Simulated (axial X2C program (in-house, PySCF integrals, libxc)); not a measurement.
## RfP: relativistic diatomic calculation

System: RfP. The reference is closed-shell RfP⁻; the roots are the vertical energies to take an electron from it, which leaves states of RfP. The distance is the PBE0 minimum at charge −1.
Method: EOM-IP-CCSD, two-component X2C with atomic mean-field Coulomb and Gaunt terms, Rf dyall-acv3z, P dyall-av3z (cores contracted) (axial X2C program (in-house, PySCF integrals, libxc)).

## Input
```
{"zs": [104, 15], "q": 0, "bas": ["dyall-acv3z", "dyall-av3z"], "r0": 2.42, "eom": "ip", "rq": -1, "thr": -2.0, "nmax": 95, "grid": [1, 0.96, 1.045, 0.92, 1.09, 1.15]}
```

The line is the task of a batch: nuclear charges, charge, bases, a first guess of the distance and further settings. This report covers the levels named above. The log is that of the reference distance 2.277 Å.

Hardware: 1 thread of Intel Xeon (Granite Rapids), 176 GiB of memory available, shared host.

Launched within a batch (the task file carries these settings):
```bash
python <driver script> task.json out
```

## The program's output
```
two-component X2C + atomic mean field  HF
basis functions 293  fitting functions 1347  grid points 5080
iter        total energy     max residual
   1     -38969.329970991     2.68e+00
   2     -38969.386498014     1.67e-02
   3     -38969.388673316     1.56e-01
   4     -38969.389969948     3.90e-02
   5     -38969.390322297     2.50e-02
   6     -38969.390452514     1.91e-02
   7     -38969.390490269     1.91e-03
   8     -38969.390510222     8.96e-03
   9     -38969.390517730     4.17e-03
  10     -38969.390520649     5.47e-04
  11     -38969.390521169     7.65e-04
  12     -38969.390521334     2.59e-04
  13     -38969.390521369     4.51e-05
  14     -38969.390521377     6.60e-05
  15     -38969.390521378     2.09e-05
  16     -38969.390521379     4.61e-06
  17     -38969.390521379     7.22e-06
  18     -38969.390521379     2.55e-06
  19     -38969.390521379     5.76e-07
converged
one-electron -53359.82387907  Coulomb 14705.23845325  exact exchange -629.75417751  xc functional 0.00000000  nuclear repulsion 362.54565175  atomic mean-field constant -47.59656980
correlated 18  virtual 364  natural virtual 84  E(MP2) -0.463975517  MP2 remainder -0.071986327
iter   CCSD correlation   residual
   1     -0.376132202   2.27e-01
   2     -0.389881199   1.14e-01
   3     -0.394312964   4.75e-02
   4     -0.394525078   2.23e-02
   5     -0.394729670   1.40e-02
   6     -0.394868928   7.33e-03
   7     -0.394924971   4.39e-03
   8     -0.394964768   2.75e-03
   9     -0.394964270   1.85e-03
  10     -0.394973457   1.05e-03
  11     -0.394959712   5.92e-04
  12     -0.394964519   3.60e-04
  13     -0.394962915   2.34e-04
  14     -0.394963514   1.50e-04
  15     -0.394963816   8.46e-05
  16     -0.394963511   5.06e-05
  17     -0.394963209   3.21e-05
  18     -0.394963089   2.12e-05
  19     -0.394962814   1.52e-05
  20     -0.394962918   1.11e-05
  21     -0.394962725   8.10e-06
  22     -0.394962727   5.36e-06
(T) -0.0244085832553035  T1 0.0519  D1 0.1229  max T2 0.060
EOM-IP-CCSD roots
2*Omega      energy/Eh   energy/eV  one-particle weight
    1       0.06473272      1.7615      0.931
    1       0.08820883      2.4003      0.923
    1       0.14119660      3.8422      0.909
    1       0.20416608      5.5556      0.002
    3       0.07936063      2.1595      0.924
    3       0.20002930      5.4431      0.000
    3       0.22216441      6.0454      0.000  not converged
    5       0.21675223      5.8981      0.000
```

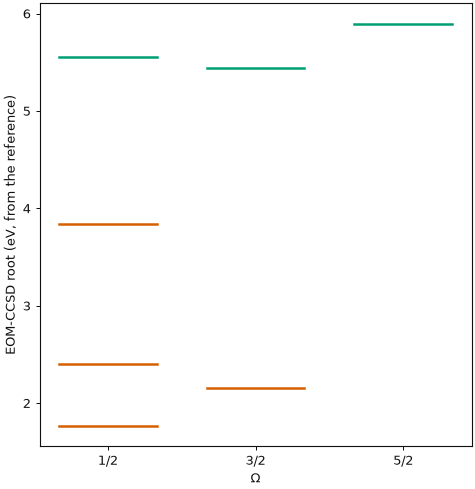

Fig. 1: EOM-CCSD roots by Ω at 2.28 Å; roots whose one-particle weight is under 0.8 have the second colour. The lowest has Ω = 1/2 and lies at 1.761 eV, with one-particle weight 0.93. 3 of the 7 roots are less well described at this level.

## Results in brief

- outcome: converged
- HF energy of the reference RfP⁻: −38969.39052 hartree
- MP2 energy of the reference RfP⁻: −38969.85450 hartree
- CCSD energy of the reference RfP⁻ (with the MP2 share of the virtual spinors left out of the coupled-cluster step): −38969.85747 hartree
- CCSD(T) energy of the reference RfP⁻: −38969.88188 hartree
- T1 diagnostic (spinor form; for a closed shell √2 times the usual value): 0.052
- wall time: 18 s
- peak memory: 1.1 GiB

## Notes

Limits: some roots did not converge.
